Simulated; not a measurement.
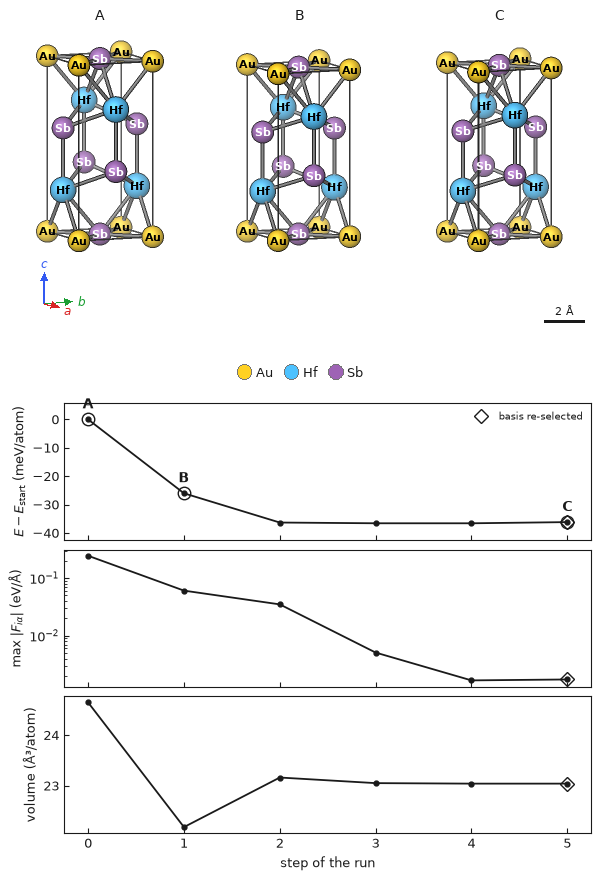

Frames of a relaxation of a crystal of Hf2Sb3Au (a generated structure, set up in P-4m2), marked on the history of the run. A ball-and-stick model of the cell of the calculation, seen slightly off an axis.

Method: DFT, PAW plane waves, PBE.

Input
```yaml
crystal:
  lattice:
    - [4.061493, 0.0, 0.0]
    - [0.0, 4.061493, 0.0]
    - [0.0, 0.0, 8.964372]
  atoms:
    - { symbol: Au, position: [0.0, 0.0, 0.0] }
    - { symbol: Hf, position: [0.0, 0.5, 0.7365] }
    - { symbol: Hf, position: [0.5, 0.0, 0.2635] }
    - { symbol: Sb, position: [0.5, 0.5, 0.0] }
    - { symbol: Sb, position: [0.0, 0.5, 0.3835] }
    - { symbol: Sb, position: [0.5, 0.0, 0.6165] }
  symmetry: { tolerance: 0.0003 }
kpoints:
  mp_grid: { grid: [5, 5, 2], shift: [0, 0, 0] }
magnetization:
  spin_polarized: false
scf:
  occupations: { method: fermi_dirac }
hamiltonian:
  pseudopotentials: { kind: paw }
  xc: pbe
basis:
  ecutwfc: 420
output:
  forces: true
  stress: true
  eigenvalues: true
relax:
  max_steps: 40
  cell: {}
```

Launched with:
```bash
dft run input.yaml --threads 1 --pin off --max-ram 2560MiB --backend cpu --events-out ev --progress --plain --runs-dir out
```

Question: Describe the path.

Answer: The energy falls by 36.2 meV per atom in 4 accepted moves (5 points after the start). Largest force component: 0.24 eV/Å at the start, 0.0017 eV/Å at the end. Pressure: −5.74 GPa at the start and 0.01 GPa at the end. At 1 point the geometry stayed and the basis and grid were re-selected for the new cell (energy shift of 0.4 meV per atom at most each time). The largest moves relative to the cell, 0.050 Å, are those of Sb5 and Sb6. Sb5 goes along −c. Largest moves by element: Sb 0.050 Å, Hf 0.038 Å. Au stays in place. The drawn cell changes as follows: a = b 4.061 → 4.006 Å (−1.4 %), c 8.964 → 8.615 Å (−3.9 %); the volume changes by −6.5 %. Among the contacts that change: Hf2–Sb5 3.164 → 3.054 Å, Hf2–Sb6 3.067 → 2.986 Å, Au1–Hf2 3.115 → 3.056 Å, Hf2–Sb4 3.115 → 3.056 Å. Among the angles between lasting bonds that change: Hf2–Sb6–Hf2 138.9° → 143.1°, Hf2–Sb6–Hf3 110.5° → 108.5°. The space group stays P-4m2 (No. 115). Energy changes below include the shifts from bases selected anew. From step 0 to 1: Sb atoms move most (0.05 Å), volume −10.0 %, energy −26.0 meV per atom. From step 1 to 5: volume +3.9 %, energy −10.1 meV per atom.

```json
{"step": "0", "E − E(0), meV/atom": "0.00", "largest force component, eV/Å": "0.2446", "pressure, GPa": "-5.74", "volume, Å³/atom": "24.646", "note": ""}
{"step": "1", "E − E(0), meV/atom": "-26.01", "largest force component, eV/Å": "0.0607", "pressure, GPa": "4.13", "volume, Å³/atom": "22.182", "note": ""}
{"step": "2", "E − E(0), meV/atom": "-36.31", "largest force component, eV/Å": "0.0350", "pressure, GPa": "-0.50", "volume, Å³/atom": "23.162", "note": ""}
{"step": "3", "E − E(0), meV/atom": "-36.57", "largest force component, eV/Å": "0.0051", "pressure, GPa": "-0.04", "volume, Å³/atom": "23.052", "note": ""}
{"step": "4", "E − E(0), meV/atom": "-36.57", "largest force component, eV/Å": "0.0017", "pressure, GPa": "0.00", "volume, Å³/atom": "23.042", "note": ""}
{"step": "5", "E − E(0), meV/atom": "-36.15", "largest force component, eV/Å": "0.0017", "pressure, GPa": "0.01", "volume, Å³/atom": "23.042", "note": "same geometry, new basis"}
```

The run behind this (6 atoms in its input) took 73 s of wall time on one thread (processor not recorded). The program was a development build.
